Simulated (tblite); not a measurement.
## C₄H₈F₃NSi₂: frequency calculation

The run: frequency calculation of C₄H₈F₃NSi₂. Method and program: GFN2-xTB harmonic vibrations, gas phase (tblite 0.8.0).

It belongs to a series of runs on one base structure; here: SiH2 inserted into a C-N bond.

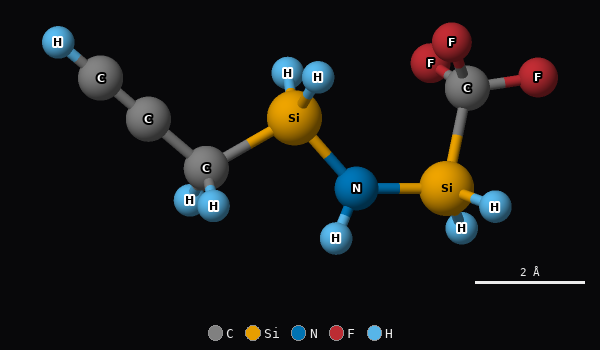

Figure 1. The structure (ball-and-stick view, seen at a tilt). Bond lengths as drawn: C–C 1.20 to 1.44 Å, C–F 1.35 Å, C–H 1.05 to 1.09 Å, C–Si 1.91 to 1.93 Å, H–N 1.01 Å, H–Si 1.46 Å and N–Si 1.71 to 1.76 Å.

## Summary

```json
{"quantity": "outcome", "value": "converged"}
{"quantity": "total energy", "value": "−903.5052 eV"}
{"quantity": "zero-point energy", "value": "67.3560 kcal/mol"}
{"quantity": "hardware", "value": "1 CPU thread, shared host"}
{"quantity": "wall time", "value": "0.91 s"}
{"quantity": "peak memory", "value": "0.18 GiB"}
```

## The input
```
{"job": {"kind": "ir", "xc": "GFN2-xTB", "basis": "xTB"}, "charge": 0, "multiplicity": 1}
C      4.272868     0.513151     0.581943
C      3.256128    -0.115211     0.520405
C      2.028822    -0.866296     0.442914
Si     0.591749     0.205739    -0.216726
N     -0.761846    -0.925822    -0.265483
Si    -2.398700    -0.746702    -0.732853
C     -2.630310     1.164738    -0.908098
F     -2.463188     1.831093     0.252353
F     -3.866332     1.489281    -1.341810
F     -1.775555     1.734067    -1.784688
H      5.168326     1.055684     0.639423
H      1.792869    -1.248536     1.439254
H      2.191699    -1.728889    -0.208517
H      0.878593     0.675912    -1.571256
H      0.274086     1.284739     0.714991
H     -0.513421    -1.875346    -0.035037
H     -3.331486    -1.155142     0.314259
H     -2.723062    -1.286142    -2.052674
```

The first line tells a small driver script what to run in tblite; the rest is the geometry in Å.

Run as:
```bash
OMP_NUM_THREADS=1 python <driver script> task.json out
```

## What the program printed
```
mode    cm-1     km/mol
  1      21.9      0.06
  2      36.2      0.42
  3      48.3      0.39
  4      54.3      1.67
  5      72.2      0.27
  6     101.7      2.88
  7     167.2      1.61
  8     184.1      0.09
  9     195.2      0.20
 10     291.0      1.58
 11     292.9      1.26
 12     358.6     61.65
 13     369.9      3.86
 14     402.7     43.59
 15     449.7     16.34
 16     465.8     10.56
 17     470.9     43.47
 18     521.3    112.27
 19     556.8     14.15
 20     586.8     16.96
 21     620.6     33.05
 22     636.5    107.31
 23     640.0     44.94
 24     661.5     25.07
 25     730.0    389.73
 26     735.5     12.00
 27     751.0     83.98
 28     767.2     64.68
 29     772.1    231.64
 30     787.3    310.97
 31     984.4    181.62
 32    1018.4     96.73
 33    1025.2    204.05
 34    1029.9    314.88
 35    1115.4      3.64
 36    1164.3     62.88
 37    1193.1    377.42
 38    1208.3      5.29
 39    1429.8      2.46
 40    2268.5    103.06
 41    2280.4    537.94
 42    2287.9    213.71
 43    2295.3     75.02
 44    2303.7    169.61
 45    2944.3     35.49
 46    2956.8     34.31
 47    3400.2      5.38
 48    3461.3      0.66
```

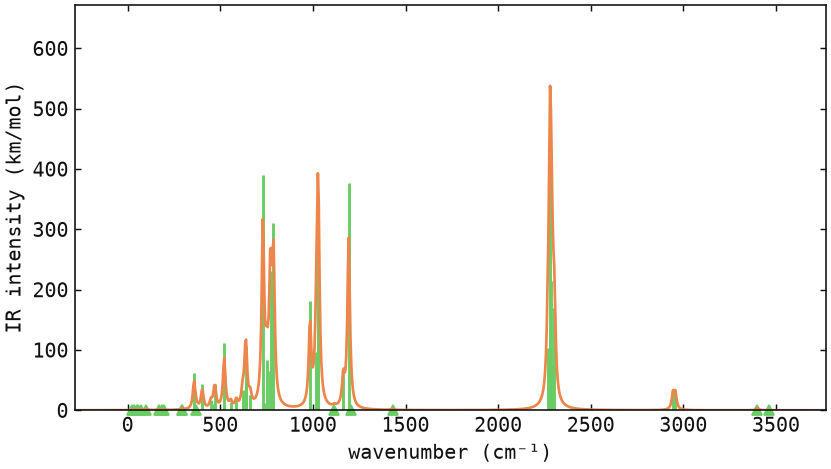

Figure 2. Harmonic infrared spectrum, unscaled: sticks (degenerate modes added up, dark ones marked on the axis) with a Lorentzian envelope of 16 cm⁻¹ full width, scaled to the tallest stick. 48 modes from 22 to 3461 cm⁻¹, none imaginary. The strongest line is at 2280 cm⁻¹ (538 km/mol).

Hardware used: one thread of Arm Neoverse V1. The machine was shared with other jobs.
